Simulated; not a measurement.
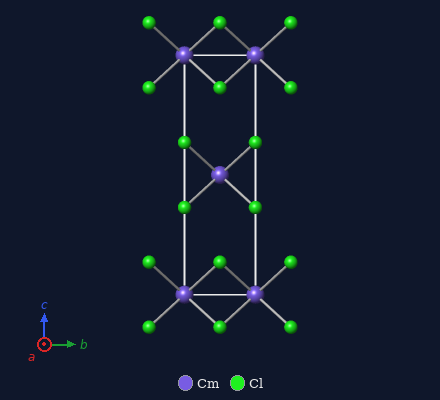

The structure, seen along [100]; the drawing may span several cells.

Structure (in its standard cell), the geometry relaxed at fixed volume with the program, DFT LDA, scalar-relativistic, plane waves, PAW; the starting structure was generated, so it need not be a known form of this composition:

```cif
data_structure
_symmetry_space_group_name_H-M 'I4/mmm'
_symmetry_Int_Tables_number 139
_cell_length_a 3.3785
_cell_length_b 3.3785
_cell_length_c 11.4075
_cell_angle_alpha 90.000
_cell_angle_beta 90.000
_cell_angle_gamma 90.000
_cell_volume 130.21
loop_
_atom_site_label
_atom_site_type_symbol
_atom_site_symmetry_multiplicity
_atom_site_Wyckoff_symbol
_atom_site_fract_x
_atom_site_fract_y
_atom_site_fract_z
_atom_site_occupancy
Cm1 Cm 2 a 0.00000 0.00000 0.00000 1
Cl1 Cl 4 e 0.00000 0.00000 0.36429 1
```

> What does the kinematic electron diffraction pattern along [100] look like at 200 kV (B = 1 Å²)?

The spots form a centred rectangular net whose two shortest vectors correspond to d = 5.70 Å and 3.24 Å, 73.5° apart. They are 0 0 2 and 0 1 1. The pattern has symmetry 2mm. The lattice centring (I) removes all reflections that break h + k + l = 2n.

Strongest reflections with d > 0.99 Å, one of each family (|F|² from tabulated Gaussian fits of the electron scattering factors, times a small damping for the curvature of the Ewald sphere):

| hkl | d (Å) | I (strongest = 100) |
| --- | --- | --- |
| 0 1 3 | 2.526 | 100 |
| 0 0 2 | 5.704 | 92 |
| 0 2 0 | 1.689 | 50 |
| 0 1 5 | 1.891 | 40 |
| 0 0 6 | 1.901 | 38 |
| 0 0 8 | 1.426 | 29 |

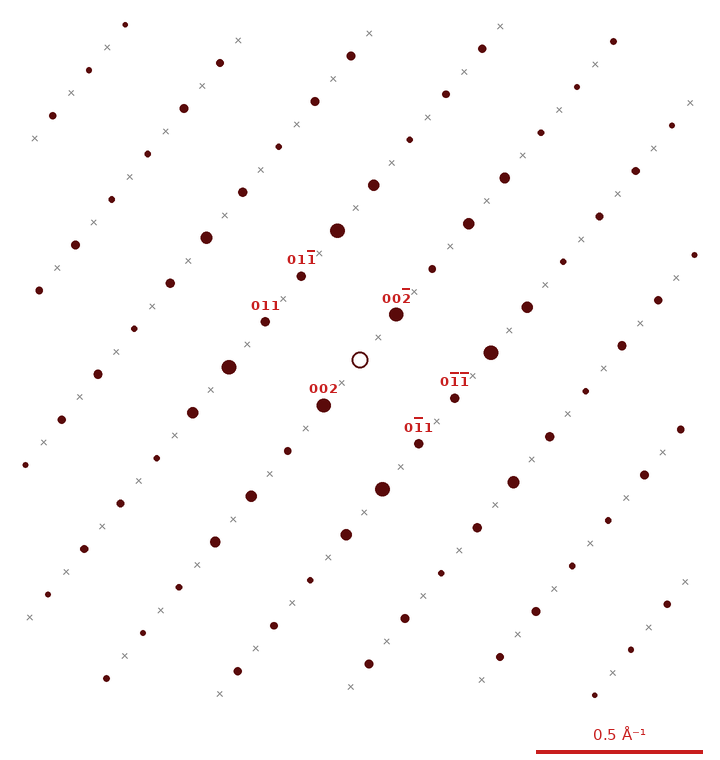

Calculated pattern, seen from the source side with [100] pointing towards the source; crosses mark the places of extinct reflections.

The LDA fixed-volume relaxation behind this (3 atoms in its input) needed 59 s of wall time on 4 threads of Arm Neoverse N1, with a peak memory of 0.67 GiB. Command: `dft run input.yaml --threads 4 --pin off --max-ram 4096MiB --backend cpu --events-out ev --progress --plain --runs-dir out`. The host was shared with other jobs. The program was a development build.
